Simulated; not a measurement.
**How fast states decay through ScNO4**

Aim: relax a made-up compound, ScNO4, and see how good a tunnel barrier it would be. It is built by putting N for As, Sc for Al in the AlAsO4 structure of space group I-4, with the volume rescaled by atomic radii. The parent structure comes from the Materials Project.

Program: an electronic-structure code. Level of theory: PBE DFT, plane waves, PAW files, in the first sound run; inputs show where later runs differ. Results are calculated unless marked as measured.

The structure was built from a prototype and need not be the compound's stable phase.

### Step 1. Set-up

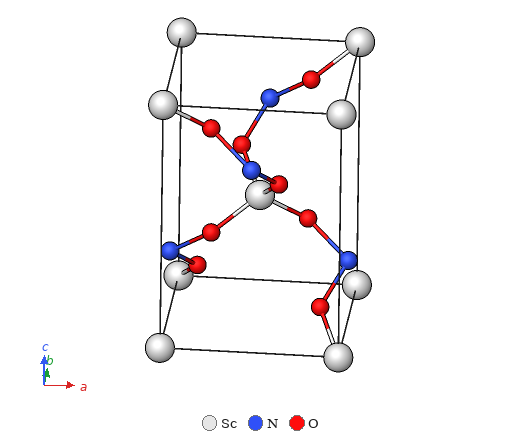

The starting structure, seen slightly off an axis (scandium white, nitrogen blue, oxygen red). This picture shows the conventional cell, with its axes. Bonds to atoms that aren't drawn are left out. Some periodic images of atoms are drawn too.

### Step 2. Relaxing the new crystal

The substituted atoms don't fit the parent's cell, so cell and atoms relax together. A small smearing keeps the run stable in case the gap closes on the way.

input.yaml reads:

```yaml
crystal:
  lattice:
    - [-2.5780901527, 2.5780901527, 3.8219622469]
    - [2.5780901527, -2.5780901527, 3.8219622469]
    - [2.5780901527, 2.5780901527, -3.8219622469]
  atoms:
    - { symbol: Sc, position: [0.0, 0.0, 0.0] }
    - { symbol: "N", position: [0.75, 0.25, 0.5] }
    - { symbol: O, position: [0.86716556, 0.25622581, 0.87258609] }
    - { symbol: O, position: [0.74377419, 0.61636028, 0.61093975] }
    - { symbol: O, position: [0.38363972, 0.99457947, 0.12741391] }
    - { symbol: O, position: [0.00542053, 0.13283444, 0.38906025] }
kpoints:
  mp_grid: { grid: [6, 6, 6] }
scf:
  occupations: { method: gaussian, width: 0.03 }
hamiltonian:
  xc: pbe
output:
  forces: true
  stress: true
relax:
  f_tol: 0.02
  max_steps: 60
  cell: {}
```

Started as:

```sh
dft run input.yaml --threads 2 --pin off --max-ram 4096MiB --backend cpu --events-out ev --progress --plain --runs-dir out
```

Numbers of over 12 decimals in the logs are rounded to 6 here.

What it wrote:

```text
Engine: dft, x86_64-unknown-linux-gnu
Pseudopotentials: kind: paw
Pseudopotential: Sc, paw, valence charge 11, recommended cutoff 420 eV (normal), Sc.paw
Pseudopotential: N, paw, valence charge 5, recommended cutoff 420 eV (normal), N.paw
Pseudopotential: O, paw, valence charge 6, recommended cutoff 420 eV (normal), O.paw
Functional definition: PBE
  parameter kappa = 0.804
  parameter beta = 0.066725
  exchange = pbe_x(kappa = kappa, mu = beta*pi^2/3)
  correlation = pbe_c(beta = beta)
Crystal: 6 atoms, lattice volume = 101.611 Å³
Basis set: ecut = 420 eV, 1981 PW (Γ), exchange–correlation on 72×72×72 points (8 copies of the dense FFT grid, shifted against one another)
Bands: 26, of which v1, the nominal top of the filled ones, is band 20 counted from 1 (19 counted from 0)
Symmetry: 4 space group operations
Space group: I-4 (ITA 82), of the structure as read, at distance tolerance 4.7e-5 Å
k-points: 36 of 216 (time reversal used)
Non-local potential: Sc, projectors of the file, l = 0: 3, l = 1: 2, l = 2: 3, l = 3: 1
Non-local potential: N, projectors of the file, l = 0: 2, l = 1: 2, l = 2: 1
Non-local potential: O, projectors of the file, l = 0: 2, l = 1: 2, l = 2: 1
PAW form: soft (Blöchl's): semilocal exchange-correlation on the pseudo side does not see the compensation charge
PAW one-centre angular grid: Sc, 590 points (default); XC on 64 Gauss nodes
PAW one-centre angular grid: N, 110 points (default); XC on 64 Gauss nodes
PAW one-centre angular grid: O, 110 points (default); XC on 64 Gauss nodes
Initial density: superposition of atomic densities (neutral atoms: chi_scale 0, normalization atom), corrected by the library's trained network
Initial wavefunctions: pseudopotential atomic-orbital guess
Functional: x = pbe(κ = 0.804, μ = 0.219515), c = pbe(β = 0.066725)
SCF iter   1: F=—  HF=-4780.330205 eV  |F-HF|=—  |Δ(HF+E_count)|=         —  Δρ=1.10e-2  dr2=5.50e-2  ethr=1.77e-3  ⟨swp⟩=4.3  Hψ=3905  notcnv=0
preconditioner: auto → none  [insulator: Δε(μ)=0.587 eV  Ē_g=13.833 eV  σ=0.030 eV  W_gap=1.00  n_scr=14 (ndim 8)  ℏωp=22.7 eV  f_vac=0.311  D(μ)=0.00/eV (n_scr^D=0)  ε∞_Penn≈3.7]
SCF iter   2: F=—  HF=-4780.337382 eV  |F-HF|=—  |Δ(HF+E_count)|=   7.18e-3  Δρ=9.28e-3  dr2=9.43e-2  ethr=1.38e-4  ⟨swp⟩=2.9  Hψ=1865  notcnv=0  defer=72
SCF iter   3: F=—  HF=-4780.325227 eV  |F-HF|=—  |Δ(HF+E_count)|=   1.22e-2  Δρ=3.95e-3  dr2=1.53e-2  ethr=1.38e-4  ⟨swp⟩=2.0  Hψ=1440  notcnv=0  defer=72
SCF iter   4: F=—  HF=-4780.323809 eV  |F-HF|=—  |Δ(HF+E_count)|=   1.42e-3  Δρ=1.12e-3  dr2=8.76e-4  ethr=3.83e-5  ⟨swp⟩=2.0  Hψ=972  notcnv=0  defer=72
SCF iter   5: F=—  HF=-4780.323951 eV  |F-HF|=—  |Δ(HF+E_count)|=   1.41e-4  Δρ=3.27e-4  dr2=1.03e-4  ethr=2.19e-6  ⟨swp⟩=2.9  Hψ=1437  notcnv=0  defer=72
SCF iter   6: F=—  HF=-4780.323947 eV  |F-HF|=—  |Δ(HF+E_count)|=   3.50e-6  Δρ=5.37e-5  dr2=1.17e-6  ethr=2.58e-7  ⟨swp⟩=2.3  Hψ=1414  notcnv=0  defer=72
SCF iter   7: F=—  HF=-4780.323945 eV  |F-HF|=—  |Δ(HF+E_count)|=   2.48e-6  Δρ=1.35e-5  dr2=5.84e-8  ethr=2.50e-10  ⟨swp⟩=3.0  Hψ=3779  notcnv=0
SCF iter   8: F=-4780.323945 eV  HF=-4780.323945 eV  |F-HF|=4.36e-9  |Δ(HF+E_count)|=   1.35e-7  Δρ=2.58e-6  dr2=2.15e-9  ethr=1.46e-10  ⟨swp⟩=2.0  Hψ=2919  notcnv=0
SCF 1 converged in 8 iterations: F = -4780.323945 eV  dr2 = 2.15e-9
  greatest PAW one-centre occupation: 0.998 electrons in one spin orbital (limit 2), on the Sc atom at site 0 (counted from 0), in its partial waves of l = 0
relax step   1: F+E_penalty+E_count = -4780.32394471 eV  Δ(F+E_penalty+E_count) = +0.000e0 eV  max|allowed force component| = 7.219e0 eV/Å  Δτ_max = 0.0000 Å  P = +2.871 GPa  Ω = 101.611 Å³  (8 SCF iters, dr2 threshold 1.00e-7 eV, accepted)
Crystal: 6 atoms, lattice volume = 98.509 Å³
Basis set: ecut = 420 eV, 1925 PW (Γ), exchange–correlation on 72×72×72 points (8 copies of the dense FFT grid, shifted against one another)
Initial density: handed on by an earlier stage of this run
Initial wavefunctions: those handed on with the density
SCF iter   1: F=—  HF=-4785.525658 eV  |F-HF|=—  |Δ(HF+E_count)|=         —  Δρ=8.09e-2  dr2=2.28e0  ethr=3.10e-3  ⟨swp⟩=6.9  Hψ=4051  notcnv=0
preconditioner: auto → none  [insulator: Δε(μ)=3.199 eV  Ē_g=15.585 eV  σ=0.030 eV  W_gap=1.00  n_scr=14 (ndim 8)  ℏωp=23.1 eV  f_vac=0.309  D(μ)=0.00/eV (n_scr^D=0)  ε∞_Penn≈3.2]
SCF iter   2: F=—  HF=-4785.355596 eV  |F-HF|=—  |Δ(HF+E_count)|=   1.70e-1  Δρ=4.51e-2  dr2=1.20e0  ethr=3.10e-3  ⟨swp⟩=3.0  Hψ=1997  notcnv=0  defer=64
SCF iter   3: F=—  HF=-4785.117935 eV  |F-HF|=—  |Δ(HF+E_count)|=   2.38e-1  Δρ=2.39e-2  dr2=8.96e-2  ethr=3.00e-3  ⟨swp⟩=3.0  Hψ=1522  notcnv=0  defer=64
SCF iter   4: F=—  HF=-4785.141709 eV  |F-HF|=—  |Δ(HF+E_count)|=   2.38e-2  Δρ=6.68e-3  dr2=2.14e-2  ethr=2.24e-4  ⟨swp⟩=3.0  Hψ=1912  notcnv=0  defer=69
SCF iter   5: F=—  HF=-4785.140004 eV  |F-HF|=—  |Δ(HF+E_count)|=   1.70e-3  Δρ=1.67e-3  dr2=1.87e-3  ethr=5.35e-5  ⟨swp⟩=3.0  Hψ=1493  notcnv=0  defer=69
SCF iter   6: F=—  HF=-4785.139844 eV  |F-HF|=—  |Δ(HF+E_count)|=   1.61e-4  Δρ=6.24e-4  dr2=8.46e-5  ethr=4.66e-6  ⟨swp⟩=2.0  Hψ=1299  notcnv=0  defer=69
SCF iter   7: F=—  HF=-4785.139874 eV  |F-HF|=—  |Δ(HF+E_count)|=   3.00e-5  Δρ=1.14e-4  dr2=5.77e-6  ethr=2.12e-7  ⟨swp⟩=2.7  Hψ=1569  notcnv=0  defer=69
SCF iter   8: F=-4785.139874 eV  HF=-4785.139874 eV  |F-HF|=8.64e-9  |Δ(HF+E_count)|=   1.60e-7  Δρ=9.11e-6  dr2=2.37e-8  ethr=1.50e-9  ⟨swp⟩=3.0  Hψ=3649  notcnv=0
SCF 2 converged in 8 iterations: F = -4785.139874 eV  dr2 = 2.37e-8
relax step   2: F+E_penalty+E_count = -4785.13987384 eV  Δ(F+E_penalty+E_count) = -4.816e0 eV  max|allowed force component| = 4.372e0 eV/Å  Δτ_max = 0.1690 Å  P = -4.701 GPa  Ω = 98.509 Å³  energy of the carried Pulay correction = +1.166e-2 eV  (8 SCF iters, dr2 threshold 6.00e-7 eV, accepted)
Crystal: 6 atoms, lattice volume = 92.958 Å³
Basis set: ecut = 420 eV, 1849 PW (Γ), exchange–correlation on 72×72×72 points (8 copies of the dense FFT grid, shifted against one another)
SCF iter   1: F=—  HF=-4787.156540 eV  |F-HF|=—  |Δ(HF+E_count)|=         —  Δρ=9.35e-2  dr2=3.34e0  ethr=3.10e-3  ⟨swp⟩=10.5  Hψ=5677  notcnv=0
preconditioner: auto → none  [insulator: Δε(μ)=5.116 eV  Ē_g=17.256 eV  σ=0.030 eV  W_gap=1.00  n_scr=14 (ndim 8)  ℏωp=23.7 eV  f_vac=0.309  D(μ)=0.00/eV (n_scr^D=0)  ε∞_Penn≈2.9]
SCF iter   2: F=—  HF=-4786.907457 eV  |F-HF|=—  |Δ(HF+E_count)|=   2.49e-1  Δρ=5.04e-2  dr2=2.36e0  ethr=3.10e-3  ⟨swp⟩=3.0  Hψ=2129  notcnv=0  defer=36
[...]
relax step  23: F+E_penalty+E_count = -4787.00760088 eV  Δ(F+E_penalty+E_count) = +3.625e-4 eV  max|allowed force component| = 1.472e-3 eV/Å  Δτ_max = 0.0024 Å  P = +0.011 GPa  Ω = 81.058 Å³  energy of the carried Pulay correction = +3.738e-3 eV  (8 SCF iters, accepted)
relax step  24: F+E_penalty+E_count = -4787.00417147 eV  Δ(F+E_penalty+E_count) = +3.429e-3 eV  max|allowed force component| = 1.741e-3 eV/Å  Δτ_max = 0.0000 Å  P = -0.005 GPa  Ω = 81.058 Å³  stress off target by 9.43e-2 GPa  SCF on the basis re-selected at this cell (its energy is not comparable with the rows above)  (7 SCF iters)
relax step  25: F+E_penalty+E_count = -4787.00738109 eV  Δ(F+E_penalty+E_count) = -3.210e-3 eV  max|allowed force component| = 4.627e-3 eV/Å  Δτ_max = 0.0125 Å  P = +0.028 GPa  Ω = 80.398 Å³  energy of the carried Pulay correction = +2.910e-3 eV  (7 SCF iters, dr2 threshold 2.22e-8 eV, accepted)
relax step  26: F+E_penalty+E_count = -4787.00711912 eV  Δ(F+E_penalty+E_count) = +2.620e-4 eV  max|allowed force component| = 2.530e-3 eV/Å  Δτ_max = 0.0008 Å  P = +0.000 GPa  Ω = 80.461 Å³  energy of the carried Pulay correction = +2.637e-3 eV  (6 SCF iters, dr2 threshold 7.63e-9 eV, accepted)
relax step  27: F+E_penalty+E_count = -4787.00474438 eV  Δ(F+E_penalty+E_count) = +2.375e-3 eV  max|allowed force component| = 2.350e-3 eV/Å  Δτ_max = 0.0000 Å  P = -0.006 GPa  Ω = 80.461 Å³  stress off target by 8.31e-2 GPa  SCF on the basis re-selected at this cell (its energy is not comparable with the rows above)  (7 SCF iters)
relax step  28: F+E_penalty+E_count = -4787.00710450 eV  Δ(F+E_penalty+E_count) = -2.360e-3 eV  max|allowed force component| = 1.379e-2 eV/Å  Δτ_max = 0.0101 Å  P = +0.010 GPa  Ω = 79.978 Å³  energy of the carried Pulay correction = +2.248e-3 eV  (7 SCF iters, dr2 threshold 1.73e-8 eV, accepted)
relax step  29: F+E_penalty+E_count = -4787.00508284 eV  Δ(F+E_penalty+E_count) = +2.022e-3 eV  max|allowed force component| = 1.366e-2 eV/Å  Δτ_max = 0.0000 Å  P = -0.031 GPa  Ω = 79.978 Å³  stress off target by 6.78e-2 GPa  SCF on the basis re-selected at this cell (its energy is not comparable with the rows above)  (7 SCF iters)
relax step  30: F+E_penalty+E_count = -4786.98681846 eV  Δ(F+E_penalty+E_count) = +1.826e-2 eV  max|allowed force component| = 3.966e-1 eV/Å  Δτ_max = 0.0182 Å  P = -1.936 GPa  Ω = 79.926 Å³  energy of the carried Pulay correction = +2.641e-4 eV  (8 SCF iters, dr2 threshold 1.15e-8 eV, rejected (line search))
relax step  31: F+E_penalty+E_count = -4787.00597037 eV  Δ(F+E_penalty+E_count) = -8.875e-4 eV  max|allowed force component| = 6.491e-3 eV/Å  Δτ_max = 0.0023 Å  P = +0.066 GPa  Ω = 79.799 Å³  energy of the carried Pulay correction = +8.186e-4 eV  (9 SCF iters, accepted)
relax step  32: F+E_penalty+E_count = -4787.00595693 eV  Δ(F+E_penalty+E_count) = +1.344e-5 eV  max|allowed force component| = 9.349e-4 eV/Å  Δτ_max = 0.0021 Å  P = -0.012 GPa  Ω = 79.816 Å³  energy of the carried Pulay correction = +7.697e-4 eV  (6 SCF iters, dr2 threshold 2.09e-8 eV, accepted)
relax step  33: F+E_penalty+E_count = -4787.00513785 eV  Δ(F+E_penalty+E_count) = +8.191e-4 eV  max|allowed force component| = 8.516e-4 eV/Å  Δτ_max = 0.0000 Å  P = -0.027 GPa  Ω = 79.816 Å³  stress off target by 6.45e-2 GPa  SCF on the basis re-selected at this cell (its energy is not comparable with the rows above)  (6 SCF iters)
relax step  34: F+E_penalty+E_count = -4787.00626597 eV  Δ(F+E_penalty+E_count) = -1.128e-3 eV  max|allowed force component| = 1.993e-3 eV/Å  Δτ_max = 0.0042 Å  P = -0.003 GPa  Ω = 79.588 Å³  energy of the carried Pulay correction = +1.050e-3 eV  (6 SCF iters, dr2 threshold 1.04e-8 eV, accepted)
iter 1 solved again at ethr=5.62e-8 eV; its pass at ethr=3.10e-3 eV (dr2=2.25e-5 eV) is discarded
SCF iter   1: F=—  HF=-4787.005447 eV  |F-HF|=—  |Δ(HF+E_count)|=         —  Δρ=3.78e-5  dr2=1.09e-7  ethr=5.62e-8  ⟨swp⟩=3.8  Hψ=6337  notcnv=0
preconditioner: auto → none  [insulator: Δε(μ)=3.458 eV  Ē_g=16.121 eV  σ=0.030 eV  W_gap=1.00  n_scr=14 (ndim 8)  ℏωp=25.7 eV  f_vac=0.185  D(μ)=0.00/eV (n_scr^D=0)  ε∞_Penn≈3.5]
SCF iter   2: F=—  HF=-4787.005460 eV  |F-HF|=—  |Δ(HF+E_count)|=   1.32e-5  Δρ=1.86e-5  dr2=3.83e-8  ethr=2.72e-10  ⟨swp⟩=2.4  Hψ=1553  notcnv=0
SCF iter   3: F=—  HF=-4787.005464 eV  |F-HF|=—  |Δ(HF+E_count)|=   3.58e-6  Δρ=8.54e-6  dr2=2.21e-8  ethr=9.58e-11  ⟨swp⟩=2.0  Hψ=1351  notcnv=0
SCF iter   4: F=—  HF=-4787.005465 eV  |F-HF|=—  |Δ(HF+E_count)|=   7.21e-7  Δρ=1.36e-6  dr2=4.18e-10  ethr=5.52e-11  ⟨swp⟩=2.1  Hψ=1346  notcnv=0
SCF iter   5: F=—  HF=-4787.005465 eV  |F-HF|=—  |Δ(HF+E_count)|=   1.57e-8  Δρ=5.49e-7  dr2=1.55e-10  ethr=1.05e-12  ⟨swp⟩=2.0  Hψ=1489  notcnv=0
SCF iter   6: F=-4787.005465 eV  HF=-4787.005465 eV  |F-HF|=6.73e-11  |Δ(HF+E_count)|=  4.15e-10  Δρ=1.85e-7  dr2=7.17e-12  ethr=1.00e-12  ⟨swp⟩=4.0  Hψ=3093  notcnv=0
SCF 35 converged in 6 iterations: F = -4787.005465 eV  dr2 = 7.17e-12
relax step  35: F+E_penalty+E_count = -4787.00546459 eV  Δ(F+E_penalty+E_count) = +8.014e-4 eV  max|allowed force component| = 1.945e-3 eV/Å  Δτ_max = 0.0000 Å  P = -0.014 GPa  Ω = 79.588 Å³  stress off target by 4.22e-2 GPa  SCF on the basis re-selected at this cell (its energy is not comparable with the rows above)  (6 SCF iters)
basis re-selected at this cell: Δ(F+E_penalty+E_count) = +8.014e-4 eV, ΔP = -0.010 GPa vs the last step (what re-selecting the basis moved, of the pressure what is left beyond the Pulay correction that the steps carried, after the strain that the cell walked since its last selection, with what the two solves' SCF thresholds leave and, on support functions, any second-order correction that the steps lacked; it is no m [...]
SCF converged after 6 iterations
Free energy (F): -4787.005465 eV
Harris-Foulkes:  -4787.005465 eV  (|F-HF|=6.73e-11)
Internal energy: -4787.005465 eV  (E = F + TS)
E sigma→0 (E₀):  -4787.005465 eV
Fermi energy:    4.864591 eV
--- Per-component energies (eV) ---
  E_band       = -376.170808
  E_kinetic    = 1090.700537
  E_local      = -3346.664285  (includes V_loc(G=0)·N_el)
  E_nonlocal   = 316.144654
  E_hartree    = 1208.678408
  E_xc         = -457.725856
  E_vxc        = -579.600203  (∫ρ·V_xc dr)
  E_paw        = -1712.154453  (= ΣΔE_a)
  E_vpaw       = -274.117985  (= ΣTr[D̂ρ^β])
  E_aug_tail   = 0.009643  (compensation charges beyond the density's cutoff)
  E_ewald      = -1885.994113
  E_smearing   = -0.000000  (= −TS)
  E_closure    = 0.000000  (closes the sum)
  Σ components = -4787.005465   (vs F -4787.005465, Δ=0.00e0)
--- Forces (eV/Å), atoms counted from 1 ---
  atom   1  Sc     0.00000000    -0.00000000     0.00000000
  atom   2  N      0.00000000    -0.00000000     0.00000000
  atom   3  O      0.00194522    -0.00044707    -0.00093846
  atom   4  O     -0.00044707    -0.00194522     0.00093846
  atom   5  O     -0.00194522     0.00044707    -0.00093846
  atom   6  O      0.00044707     0.00194522     0.00093846
  max |Σ_I F_I| component: 1.10e-16 eV/Å
--- Stress (GPa, compression-positive) ---
        0.000701      -0.000000       0.000000
        0.000000       0.000701       0.000000
        0.000000       0.000000      -0.042182
  P = ⅓ Tr σ = -0.0136 GPa (-0.136 kbar)
--- Relaxed structure (27 steps of the walk, 26 accepted, 8 SCFs on fresh bases) ---
  F+E_penalty+E_count = -4787.00546459 eV   max|allowed force component| = 1.945e-3 eV/Å   (the final SCF, on the basis selected at the relaxed cell)
  cell:  # Å, volume = 79.5877 Å³
    - [-2.494064, 2.494064, 3.198679]
    - [2.494064, -2.494064, 3.198679]
    - [2.494064, 2.494064, -3.198679]
  atoms:
    - { symbol: Sc, position: [-3.281791408857479e-19, -1.9259727904349164e-19, 4.531807304550075e-19] }
    - { symbol: N, position: [0.750000, 0.250000, 0.500000] }
    - { symbol: O, position: [0.794282, 0.289590, 0.824653] }
    - { symbol: O, position: [0.710410, 0.535063, 0.504692] }
    - { symbol: O, position: [0.464937, 0.969629, 0.175347] }
    - { symbol: O, position: [0.030371, 0.205718, 0.495308] }
```

It took 45 s on 2 threads of AMD EPYC 9R45, shared host; peak memory 0.47 GiB; 87 s of CPU time.

The steps of the relaxation (22 of 35):

```csv
step,energy less that of the first step (eV),largest force component (eV/Å),pressure (GPa),volume (Å³)
1,0.0000,7.2189,2.87,101.61
3,-6.1997,2.4592,10.46,92.96
4,-6.5117,1.1664,-2.17,97.00
6,-6.6161,0.1481,0.55,95.30
7,-6.6321,0.1641,0.60,94.20
9,-6.6916,0.0141,0.15,87.31
11,-6.6925,0.0093,0.00,87.22
12*,-6.6678,0.0091,-0.58,87.22
14,-6.6909,0.0523,0.13,82.91
16,-6.6896,0.0016,0.00,83.37
17*,-6.6773,0.0019,-0.16,83.37
19,-6.6853,0.0004,0.00,81.72
20,-6.6845,0.0019,-0.02,81.93
22,-6.6840,0.0030,-0.01,80.97
24*,-6.6802,0.0017,0.00,81.06
25,-6.6834,0.0046,0.03,80.40
27*,-6.6808,0.0024,-0.01,80.46
29*,-6.6811,0.0137,-0.03,79.98
30,-6.6629,0.3966,-1.94,79.93
32,-6.6820,0.0009,-0.01,79.82
33*,-6.6812,0.0009,-0.03,79.82
35*,-6.6815,0.0019,-0.01,79.59
```

Relaxation steps marked * repeat the geometry before them on a plane-wave basis chosen anew for their cell, so energy and pressure can jump there. Other such steps can lie between the rows shown. Relaxation step 30 was tried and not accepted.

The run keeps the 4 symmetry operations that it works with, so distortions that break them were not tested.

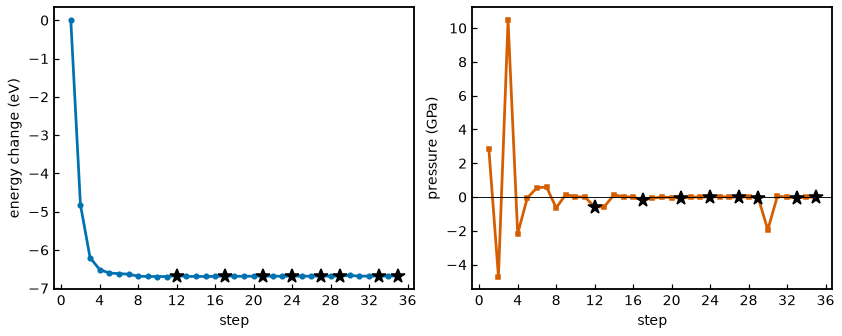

Energy and pressure along the relaxation. Stars mark steps on a basis chosen anew.

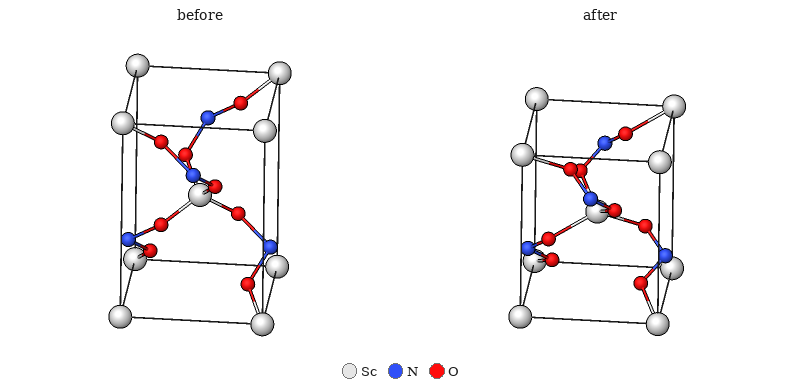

The structure before and after the relaxation, drawn at the same scale. Bonds to atoms that aren't drawn are left out.

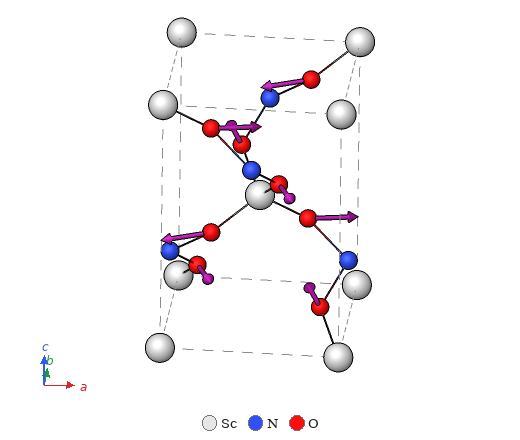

Displacements in the relaxation, exaggerated, measured against the changing cell; the longest in the cell stands for 0.41 Å. Bonds to atoms that aren't drawn are left out. Some periodic images of atoms are drawn too.

```csv
cell as run,before,after,change
a (Å),5.282,4.762,-9.9 %
b (Å),5.282,4.762,-9.9 %
c (Å),5.282,4.762,-9.9 %
α (°),121.57,116.83,-3.9 %
β (°),121.57,116.83,-3.9 %
γ (°),87.30,95.59,+9.5 %
volume (Å³/atom),16.94,13.26,-21.7 %
```

The atoms that moved most (Å, as changes of fractional coordinates times the final cell):

```csv
atom,dx,dy,dz,length
O3,0.145,-0.385,0.027,0.412
O4,-0.385,-0.145,-0.027,0.412
O5,-0.145,0.385,0.027,0.412
O6,0.385,0.145,-0.027,0.412
```

The relaxed structure:

```cif
data_structure
_symmetry_space_group_name_H-M 'P 1'
_symmetry_Int_Tables_number 1
_cell_length_a 4.7615
_cell_length_b 4.7615
_cell_length_c 4.7615
_cell_angle_alpha 116.826
_cell_angle_beta 116.826
_cell_angle_gamma 95.592
_cell_volume 79.59
loop_
_atom_site_label
_atom_site_type_symbol
_atom_site_fract_x
_atom_site_fract_y
_atom_site_fract_z
_atom_site_occupancy
Sc1 Sc 0.00000 0.00000 0.00000 1
N2 N 0.75000 0.25000 0.50000 1
O3 O 0.79428 0.28959 0.82465 1
O4 O 0.71041 0.53506 0.50469 1
O5 O 0.46494 0.96963 0.17535 1
O6 O 0.03037 0.20572 0.49531 1
```

This step gave:

```yaml
free_energy: -4787.0055 eV
fermi_energy: 4.865 eV
pressure: -0.01359 GPa
```

The largest force component on a free atom ends at 0.0019 eV/Å.

(Continued in part 2 of 3.)

[Logs are printed without paths, hosts, clocks, repeated set-up lines and the standing remarks that a program may print on its own settings, such as how far it seeks lower states.]

[Hosts, paths, dates, database ids (printed as entryN), source tags and the programs' standing remarks are cut or masked in the printed files.]
